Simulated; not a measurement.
# BPH$_{6}$O$_{3}$: geometry relaxation

- system: BPH$_{6}$O$_{3}$
- method: RHF/6-31G*

The input holds or restrains some coordinates. It belongs to a series of runs on one base structure; here: pulled along the bonds that form and break, towards end A.

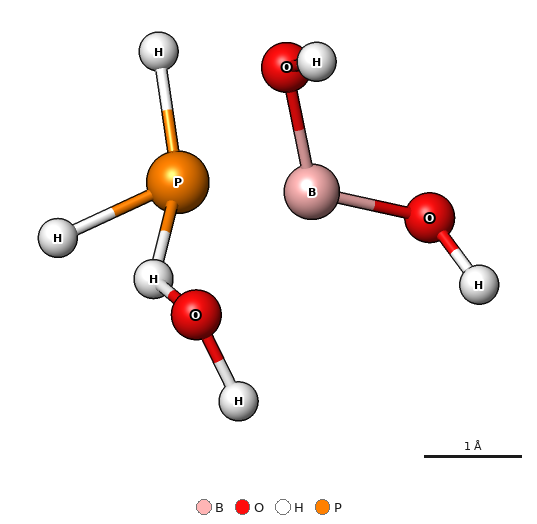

Fig. 1: The input geometry (ball-and-stick view, seen at a tilt). Bond lengths as drawn: B–O 1.41 Å, H–O 1.01 to 1.12 Å and H–P 1.40 to 1.42 Å.

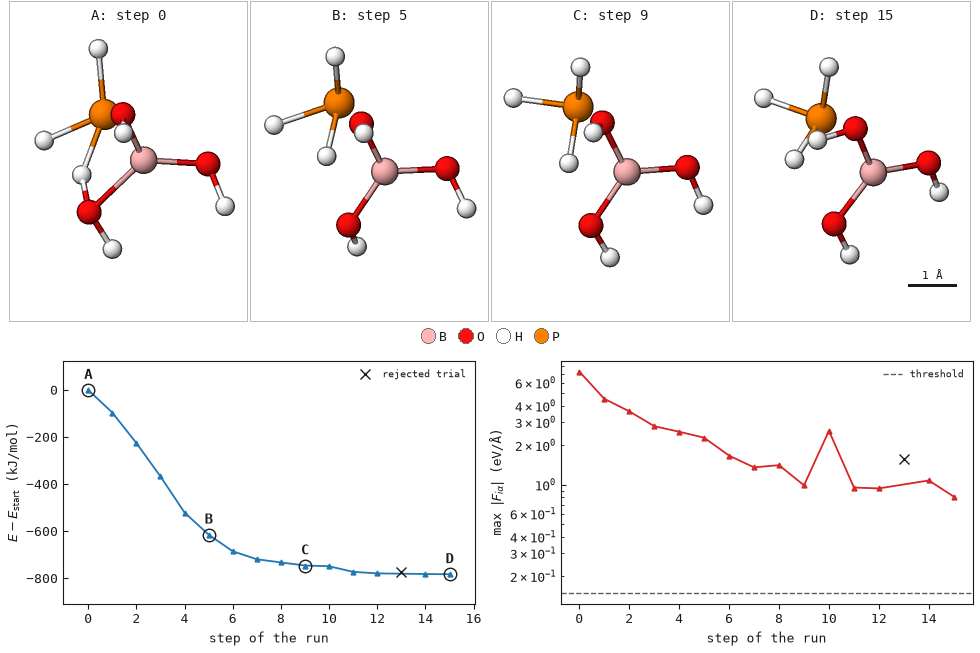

Fig. 2: Frames of the restrained relaxation (ball-and-stick view, seen at a tilt) above the curves, on which the letters mark them (the first geometry is step 0 here and step 1 in the log).

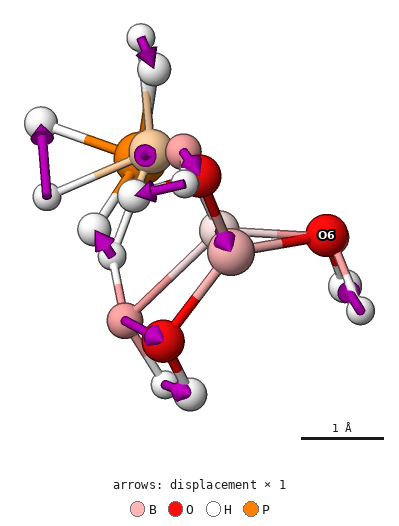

Fig. 3: Start (faint) and end (solid) with the displacements as pink arrows, at true length (ball-and-stick view, seen at a tilt). The two geometries are laid on each other by the best rigid fit. Over 15 geometry steps the energy falls by 782.6 kJ/mol. The largest force component goes from 7.3 to 0.81 eV/Å. The line search rejected the trial step at point 13 (counted from 0) and went back. H9 moves most after the best rigid fit: 1.21 Å. Largest moves by element: H 1.21 Å, O 1.03 Å, P 0.57 Å, B 0.45 Å. Among the contacts that change: O2–H11 1.122 → 2.224 Å, B1–O2 1.760 → 1.388 Å, O2–H3 1.010 → 0.945 Å, O4–H5 1.010 → 0.946 Å. Bonds break: O2–H11 (1.12 → 2.22 Å). Among the angles that change: H10–P8–H11 146.9° → 96.5°, H9–P8–H11 51.5° → 95.9°, H9–P8–H10 109.4° → 95.7°. (Atoms are counted from 1 in the order of the input.)

The input and output of the run follow.

## Input
```yaml
crystal:
  periodic: [false, false, false]
  atoms:
    - { symbol: B, position_ang: [0.0, 0.0, 0.0] }
    - { symbol: O, position_ang: [0.0, 0.0, 1.76] }
    - { symbol: H, position_ang: [-0.9095, -0.2814, 2.0971] }
    - { symbol: O, position_ang: [1.2211, 0.0, -0.705] }
    - { symbol: H, position_ang: [1.5209, -0.9519, -0.8599] }
    - { symbol: O, position_ang: [-1.2211, 0.0, -0.705] }
    - { symbol: H, position_ang: [-1.7308, -0.8467, -0.4965] }
    - { symbol: P, position_ang: [0.0991, 2.0949, 0.6969] }
    - { symbol: H, position_ang: [0.6595, 2.1347, 2.001] }
    - { symbol: H, position_ang: [0.9104, 2.8515, -0.1895] }
    - { symbol: H, position_ang: [0.0529, 1.1187, 1.6935] }
basis:
  gaussian: { orbitals: "6-31G*" }
hamiltonian:
  xc: hf
relax:
  f_tol: 0.15
  max_steps: 25
  restrain:
    - { distance: [0, 7], at: 3.11, k: 30.0 }
    - { distance: [10, 1], at: 2.21, k: 30.0 }
    - { distance: [0, 1], at: 1.41, k: 30.0 }
    - { distance: [10, 7], at: 1.42, k: 30.0 }
```

Run as:
```bash
dft run input.yaml --threads 1 --pin off --max-ram 2048MiB --backend cpu --events-out ev --progress --plain --runs-dir out
```

## Log
```
The last accepted step is kept in [file] (removed where the run ends without a failure and the disk answers)
Engine: dft, aarch64-unknown-linux-gnu
Functional definition: HF
  exchange = exact_x
  correlation = 0
952 factors; integrals over basis functions are off by at most 5.2e-4 eV
mean field evaluation 1: about -16139.8822 eV, gradient 4.8e1 eV
mean field evaluation 2: about -16139.9678 eV, gradient 4.8e1 eV
mean field evaluation 4: about -16144.8143 eV, gradient 3.7e0 eV
mean field evaluation 8: about -16144.8793 eV, gradient 2.7e-1 eV
mean field -16144.88028179 eV, -593.3134069629 hartree, gradient 2.3e-5 eV, S^2 0.000000; 0 other end points of the search recorded, 0 dependent functions left out
the calculation of the forces begins
reference -16144.88028179 eV, -593.3134069629 hartree; 25, 25 occupied and 66, 66 virtual orbitals, 952 factors
relax step   1: F+E_penalty+E_count = -16144.88028179 eV  Δ(F+E_penalty+E_count) = +0.000e0 eV  max|allowed force component| = 7.297e0 eV/Å  E_restraint = 31.75497816 eV  max|allowed force component, restraints' pulls added| = 3.573e1 eV/Å  Δτ_max = 0.0000 Å  (38 SCF iters, accepted)
  distance B 0 - P 7 = 2.2100 Å
  distance H 10 - O 1 = 1.1219 Å
  distance B 0 - O 1 = 1.7600 Å
  distance H 10 - P 7 = 1.3958 Å
these checks for a lower state are left out or cut short: starts, cluster_reference, orbital_swaps, neighbouring_geometries, increment
952 factors; integrals over basis functions are off by at most 8.2e-4 eV
mean field evaluation 16: about -16145.7694 eV, gradient 3.7e-2 eV
mean field -16145.87585590 eV, -593.3499936364 hartree, gradient 1.4e-5 eV, S^2 0.000000; 0 other end points of the search recorded, 0 dependent functions left out
[... from here on the field's lines of each further geometry are left out, up to the last ...]
relax step   2: F+E_penalty+E_count = -16145.87585590 eV  Δ(F+E_penalty+E_count) = -9.956e-1 eV  max|allowed force component| = 4.522e0 eV/Å  E_restraint = 17.28634802 eV  max|allowed force component, restraints' pulls added| = 2.669e1 eV/Å  Δτ_max = 0.1948 Å  (41 SCF iters, accepted)
relax step   3: F+E_penalty+E_count = -16147.21634522 eV  Δ(F+E_penalty+E_count) = -1.340e0 eV  max|allowed force component| = 3.630e0 eV/Å  E_restraint = 6.18730001 eV  max|allowed force component, restraints' pulls added| = 1.664e1 eV/Å  Δτ_max = 0.1949 Å  (38 SCF iters, accepted)
relax step   4: F+E_penalty+E_count = -16148.68661814 eV  Δ(F+E_penalty+E_count) = -1.470e0 eV  max|allowed force component| = 2.795e0 eV/Å  E_restraint = 0.95007583 eV  max|allowed force component, restraints' pulls added| = 6.885e0 eV/Å  Δτ_max = 0.1949 Å  (32 SCF iters, accepted)
relax step   5: F+E_penalty+E_count = -16150.27798642 eV  Δ(F+E_penalty+E_count) = -1.591e0 eV  max|allowed force component| = 2.535e0 eV/Å  E_restraint = 0.03824737 eV  max|allowed force component, restraints' pulls added| = 2.535e0 eV/Å  Δτ_max = 0.1946 Å  (31 SCF iters, accepted)
relax step   6: F+E_penalty+E_count = -16151.24886179 eV  Δ(F+E_penalty+E_count) = -9.709e-1 eV  max|allowed force component| = 2.283e0 eV/Å  E_restraint = 0.03929477 eV  max|allowed force component, restraints' pulls added| = 2.364e0 eV/Å  Δτ_max = 0.1925 Å  (30 SCF iters, accepted)
relax step   7: F+E_penalty+E_count = -16151.98161713 eV  Δ(F+E_penalty+E_count) = -7.328e-1 eV  max|allowed force component| = 1.667e0 eV/Å  E_restraint = 0.03601114 eV  max|allowed force component, restraints' pulls added| = 1.299e0 eV/Å  Δτ_max = 0.1951 Å  (31 SCF iters, accepted)
relax step   8: F+E_penalty+E_count = -16152.33323481 eV  Δ(F+E_penalty+E_count) = -3.516e-1 eV  max|allowed force component| = 1.355e0 eV/Å  E_restraint = 0.03447245 eV  max|allowed force component, restraints' pulls added| = 5.288e-1 eV/Å  Δτ_max = 0.1950 Å  (31 SCF iters, accepted)
relax step   9: F+E_penalty+E_count = -16152.47240012 eV  Δ(F+E_penalty+E_count) = -1.392e-1 eV  max|allowed force component| = 1.409e0 eV/Å  E_restraint = 0.02501089 eV  max|allowed force component, restraints' pulls added| = 4.727e-1 eV/Å  Δτ_max = 0.2000 Å  (30 SCF iters, accepted)
relax step  10: F+E_penalty+E_count = -16152.60775072 eV  Δ(F+E_penalty+E_count) = -1.354e-1 eV  max|allowed force component| = 9.886e-1 eV/Å  E_restraint = 0.02453750 eV  max|allowed force component, restraints' pulls added| = 4.012e-1 eV/Å  Δτ_max = 0.2000 Å  (30 SCF iters, accepted)
relax step  11: F+E_penalty+E_count = -16152.64011514 eV  Δ(F+E_penalty+E_count) = -3.236e-2 eV  max|allowed force component| = 2.578e0 eV/Å  E_restraint = 0.01984729 eV  max|allowed force component, restraints' pulls added| = 2.578e0 eV/Å  Δτ_max = 0.1975 Å  (31 SCF iters, accepted)
relax step  12: F+E_penalty+E_count = -16152.88753753 eV  Δ(F+E_penalty+E_count) = -2.474e-1 eV  max|allowed force component| = 9.512e-1 eV/Å  E_restraint = 0.01824573 eV  max|allowed force component, restraints' pulls added| = 9.512e-1 eV/Å  Δτ_max = 0.2000 Å  (30 SCF iters, accepted)
relax step  13: F+E_penalty+E_count = -16152.95401821 eV  Δ(F+E_penalty+E_count) = -6.648e-2 eV  max|allowed force component| = 9.366e-1 eV/Å  E_restraint = 0.01853492 eV  max|allowed force component, restraints' pulls added| = 6.677e-1 eV/Å  Δτ_max = 0.1831 Å  (30 SCF iters, accepted)
relax step  14: F+E_penalty+E_count = -16152.90176147 eV  Δ(F+E_penalty+E_count) = +5.226e-2 eV  max|allowed force component| = 1.582e0 eV/Å  E_restraint = 0.01515129 eV  max|allowed force component, restraints' pulls added| = 1.144e0 eV/Å  Δτ_max = 0.2000 Å  (30 SCF iters, rejected (line search))
relax step  15: F+E_penalty+E_count = -16152.98211196 eV  Δ(F+E_penalty+E_count) = -2.809e-2 eV  max|allowed force component| = 1.077e0 eV/Å  E_restraint = 0.01618008 eV  max|allowed force component, restraints' pulls added| = 3.922e-1 eV/Å  Δτ_max = 0.0975 Å  (31 SCF iters, accepted)
the calculation of the forces begins
reference -16152.99175485 eV, -593.6114980996 hartree; 25, 25 occupied and 66, 66 virtual orbitals, 952 factors
relax step  16: F+E_penalty+E_count = -16152.99175485 eV  Δ(F+E_penalty+E_count) = -9.643e-3 eV  max|allowed force component| = 8.111e-1 eV/Å  E_restraint = 0.01777943 eV  max|allowed force component, restraints' pulls added| = 1.168e-1 eV/Å  Δτ_max = 0.1000 Å  (31 SCF iters, accepted)
  distance B 0 - P 7 = 3.1300 Å
  distance H 10 - O 1 = 2.2238 Å
  distance B 0 - O 1 = 1.3877 Å
  distance H 10 - P 7 = 1.4100 Å
952 factors; integrals over basis functions are off by at most 6.8e-4 eV
mean field evaluation 128: about -16152.9866 eV, gradient 5.1e-1 eV
mean field -16152.99175485 eV, -593.6114980996 hartree, gradient 1.4e-5 eV, S^2 0.000000; 1 other end points of the search recorded, 0 dependent functions left out
the calculation of the forces begins
reference -16152.99175485 eV, -593.6114980996 hartree; 25, 25 occupied and 66, 66 virtual orbitals, 952 factors
Total energy: -16152.99175485 eV, -593.6114980996 hartree
Atom 0 at    -0.047386    -0.445102    -0.075930 Å, force     0.065546    -0.654812     0.406140 eV/Å
Atom 1 at    -0.016138    -0.886261     1.239452 Å, force    -0.132459    -0.176669    -0.811067 eV/Å
Atom 2 at    -0.853226    -0.907065     1.676650 Å, force    -0.019862    -0.023753     0.069739 eV/Å
Atom 3 at     1.105067    -0.467684    -0.779716 Å, force    -0.054694    -0.036499     0.033157 eV/Å
Atom 4 at     1.817243    -0.838967    -0.279946 Å, force     0.045900     0.005718     0.002519 eV/Å
Atom 5 at    -1.157211     0.011961    -0.706433 Å, force     0.024287    -0.045414     0.043328 eV/Å
Atom 6 at    -1.940965     0.086032    -0.184627 Å, force    -0.006916     0.017336    -0.009807 eV/Å
Atom 7 at    -0.109946     2.467639     1.068252 Å, force     0.122086     0.273135     0.320793 eV/Å
Atom 8 at     0.700734     3.321384     1.831333 Å, force    -0.020875     0.015409     0.010095 eV/Å
Atom 9 at     0.685106     2.510885    -0.081050 Å, force    -0.010725    -0.013874    -0.015049 eV/Å
Atom 10 at     0.419221     1.266978     1.584615 Å, force    -0.012289     0.639423    -0.049847 eV/Å
Dipole moment:    -0.176693    -0.197099     0.519693 e Å
```

## Trajectory as extended XYZ (Å, eV, eV/Å), 10 of the 16 frames kept, from step=1 to step=16
```
11
Properties=species:S:1:pos:R:3:forces:R:3 step=1 energy=-16144.88028
B     0.0000    0.0000    0.0000    1.0863   6.1004  -0.8457
O     0.0000    0.0000    1.7600   -3.3385  -3.1794   0.3348
H    -0.9095   -0.2814    2.0971    2.3509   0.6318  -0.5508
O     1.2211    0.0000   -0.7050   -0.1200  -5.0765   1.1542
H     1.5209   -0.9519   -0.8599   -0.5217   2.4568  -0.0591
O    -1.2211    0.0000   -0.7050   -0.4392  -4.4993   2.4634
H    -1.7308   -0.8467   -0.4965    0.9770   2.3347  -0.9307
P     0.0991    2.0949    0.6969   -1.7567   7.2973  -6.2871
H     0.6595    2.1347    2.0010    1.0284   0.6307  -0.3929
H     0.9104    2.8515   -0.1895    0.3864  -0.2191   1.1065
H     0.0529    1.1187    1.6935    0.3470  -6.4774   4.0074
11
Properties=species:S:1:pos:R:3:forces:R:3 step=3 energy=-16147.21635
B    -0.0117   -0.2064    0.0428   -0.6183   2.0345   1.8332
O    -0.0366   -0.3297    1.6057   -1.0221  -1.8338  -2.6080
H    -0.9054   -0.3000    2.0834    1.5787  -0.2899  -1.7377
O     1.1959   -0.0479   -0.6672   -1.2114  -2.3066   1.6845
H     1.5260   -0.9413   -0.8650    0.0418   1.1492   0.0450
O    -1.2019   -0.0498   -0.6703    0.9498  -2.3652   1.2415
H    -1.7371   -0.8349   -0.5034   -0.1821   0.9213  -0.1737
P     0.0347    2.4498    0.7577   -3.5444   3.6297   1.0552
H     0.6834    2.1653    2.0113    1.3187   2.0376   0.7511
H     0.9483    2.8508   -0.1879    1.8020  -1.3194   0.1251
H     0.1068    1.3639    1.6854    0.8871  -1.6572  -2.2163
11
Properties=species:S:1:pos:R:3:forces:R:3 step=4 energy=-16148.68662
B    -0.0261   -0.2868    0.0844   -0.2789   1.8979   0.5230
O    -0.0585   -0.4957    1.5060   -0.8877  -0.5637  -1.0414
H    -0.8750   -0.3033    2.0403    1.6395  -0.6204  -1.9800
O     1.1743   -0.0733   -0.6346   -1.2657  -1.3368   1.7503
H     1.5260   -0.9280   -0.8610    0.3987   0.2277  -0.1567
O    -1.1845   -0.0794   -0.6574    0.8914  -1.4835   0.8280
H    -1.7458   -0.8263   -0.5003   -0.7288   0.2690  -0.0037
P    -0.0208    2.6026    0.8134   -1.4037   2.7954   0.7166
H     0.7086    2.2139    2.0283    1.3376   2.3963   0.4683
H     0.9735    2.8099   -0.1828    0.4212  -1.3979   0.8526
H     0.1308    1.4862    1.6564   -0.1236  -2.1840  -1.9569
11
Properties=species:S:1:pos:R:3:forces:R:3 step=6 energy=-16151.24886
B    -0.0400   -0.2541    0.0925   -0.0635  -1.2289   0.0172
O    -0.0824   -0.7091    1.4062   -0.1513   0.3925  -0.4509
H    -0.8357   -0.4216    1.9191    0.2482  -0.4017  -0.4778
O     1.1690   -0.1064   -0.5412   -0.0561   0.0994   0.4219
H     1.5246   -0.9327   -0.8377    0.0902   0.0649  -0.0226
O    -1.1743   -0.1405   -0.6699    0.2486  -0.1245   0.1801
H    -1.8073   -0.8038   -0.4401   -0.3737   0.2603   0.1986
P    -0.0515    2.7861    0.9199    1.6026  -0.9860   1.8959
H     0.8478    2.5627    2.0590    0.1334   2.2830  -0.5747
H     0.9680    2.6686   -0.0718   -0.3972  -0.1478   0.5458
H     0.0842    1.4707    1.4567   -1.2812  -0.2112  -1.7335
11
Properties=species:S:1:pos:R:3:forces:R:3 step=8 energy=-16152.33324
B    -0.0254   -0.3081    0.0993   -0.0234  -1.3552   0.4444
O    -0.0895   -0.8508    1.3817   -0.0556   0.5061  -0.7437
H    -0.8577   -0.5674    1.8610   -0.0031  -0.3755  -0.0433
O     1.1972   -0.0865   -0.4682    0.0605  -0.2150  -0.0566
H     1.5707   -0.8734   -0.8484    0.0225   0.2306   0.0347
O    -1.1531   -0.1223   -0.6444   -0.2373  -0.3703   0.0853
H    -1.8824   -0.6700   -0.3623    0.2353   0.5288  -0.0072
P     0.0167    2.7202    0.9740    0.2418   0.3601   0.9811
H     0.9574    2.9319    2.0303   -0.3537   0.1323  -0.5044
H     0.9639    2.5861   -0.0368    0.0882  -0.1338  -0.0603
H    -0.0954    1.3602    1.3065    0.0249   0.6920  -0.1301
11
Properties=species:S:1:pos:R:3:forces:R:3 step=9 energy=-16152.47240
B    -0.0226   -0.3078    0.0727    0.0345  -1.4092   0.3387
O    -0.0837   -0.8387    1.3560   -0.2699   0.3906  -0.6522
H    -0.9308   -0.7321    1.7744    0.2394  -0.2732  -0.0731
O     1.2013   -0.0563   -0.4779    0.0086  -0.2146  -0.1806
H     1.6531   -0.8372   -0.7769   -0.0224   0.2093   0.1449
O    -1.1406   -0.1600   -0.6921   -0.3177  -0.0895   0.4727
H    -1.9241   -0.5294   -0.2883    0.3615   0.3724  -0.3083
P     0.0130    2.6975    0.9899    0.1186   0.4666   0.7222
H     1.0167    3.0453    1.9297   -0.2552   0.0527  -0.2611
H     0.8924    2.4620   -0.0630    0.0379  -0.1119  -0.0437
H    -0.0721    1.3765    1.4682    0.0647   0.6069  -0.1595
11
Properties=species:S:1:pos:R:3:forces:R:3 step=11 energy=-16152.64012
B    -0.0322   -0.3341   -0.0068   -0.0149  -0.6813   0.2200
O    -0.0086   -0.8207    1.2894   -1.3325  -0.7497  -0.1985
H    -0.8773   -1.0734    1.6500    1.3873   0.4436  -0.5263
O     1.1512   -0.1547   -0.6654    1.3454  -2.5780   0.3233
H     1.7855   -0.9230   -0.5025   -1.7506   2.4811  -0.1840
O    -1.1905   -0.0372   -0.6626   -0.1607  -0.1374   0.3419
H    -2.0025   -0.2010   -0.1868    0.5395   0.2573  -0.2438
P    -0.0395    2.6405    0.9697    0.2753   0.2973   0.5407
H     0.8823    3.3000    1.8288   -0.2737  -0.2172  -0.2495
H     0.8894    2.3428   -0.0339   -0.0535   0.0950   0.0627
H     0.0447    1.3805    1.6128    0.0385   0.7893  -0.0864
11
Properties=species:S:1:pos:R:3:forces:R:3 step=13 energy=-16152.95402
B    -0.0280   -0.4114   -0.0484    0.0019  -0.7917   0.1893
O    -0.0020   -0.9104    1.2447   -0.0014  -0.1446  -0.7119
H    -0.8432   -1.0716    1.6426   -0.0498   0.0326   0.0287
O     1.1281   -0.3978   -0.7527    0.5331  -0.5560   0.5691
H     1.8295   -0.8688   -0.2884   -0.6677   0.5549  -0.4448
O    -1.1497    0.0375   -0.6718   -0.4368   0.1207   0.5346
H    -1.9189    0.1656   -0.1163    0.5622  -0.1211  -0.4403
P    -0.1262    2.5267    1.0194    0.3417   0.1143   0.3469
H     0.7563    3.3133    1.7879   -0.1298  -0.1055  -0.0546
H     0.7043    2.4600   -0.1129   -0.1235  -0.0401   0.1713
H     0.2521    1.2766    1.5885   -0.0298   0.9366  -0.1882
11
Properties=species:S:1:pos:R:3:forces:R:3 step=14 energy=-16152.90176 accepted=F
B    -0.0828   -0.4955   -0.1045    0.3094   0.2272   1.5824
O    -0.0260   -0.9266    1.2145   -0.4930  -0.5543  -0.4690
H    -0.8181   -0.9237    1.7377    0.1320   0.0054  -0.2996
O     1.0888   -0.4504   -0.7459    0.5132  -0.2106  -0.8969
H     1.8271   -0.7727   -0.2507   -0.1545  -0.0819   0.0905
O    -1.1523    0.0771   -0.6903   -0.3388  -0.3259  -0.3252
H    -1.9253    0.1696   -0.1572   -0.0661  -0.0255   0.0021
P    -0.1040    2.4201    1.0207   -0.0066   0.2077   0.3056
H     0.6243    3.3081    1.8234    0.0941  -0.0188   0.0292
H     0.7315    2.4882   -0.0951    0.0167   0.0580  -0.0405
H     0.4393    1.2256    1.5401   -0.0063   0.7186   0.0212
11
Properties=species:S:1:pos:R:3:forces:R:3 step=16 energy=-16152.99175
B    -0.0474   -0.4451   -0.0759    0.0655  -0.6548   0.4061
O    -0.0161   -0.8863    1.2395   -0.1325  -0.1767  -0.8111
H    -0.8532   -0.9071    1.6766   -0.0199  -0.0238   0.0697
O     1.1051   -0.4677   -0.7797   -0.0547  -0.0365   0.0332
H     1.8172   -0.8390   -0.2799    0.0459   0.0057   0.0025
O    -1.1572    0.0120   -0.7064    0.0243  -0.0454   0.0433
H    -1.9410    0.0860   -0.1846   -0.0069   0.0173  -0.0098
P    -0.1099    2.4676    1.0683    0.1221   0.2731   0.3208
H     0.7007    3.3214    1.8313   -0.0209   0.0154   0.0101
H     0.6851    2.5109   -0.0810   -0.0107  -0.0139  -0.0150
H     0.4192    1.2670    1.5846   -0.0123   0.6394  -0.0498
```

## Key numbers

| quantity | value |
| --- | --- |
| outcome | converged under the restraints of the input |
| total energy | −16152.9918 eV |
| mean-field energy | −16152.9918 eV |
| largest force (length of the vector) at the end, held atoms and coordinates included | 0.841 eV/Å |
| hardware | 1 thread of Arm Neoverse V1, 24 GiB of memory available, shared host |
| wall time | 38 s |
| peak memory | 0.17 GiB |
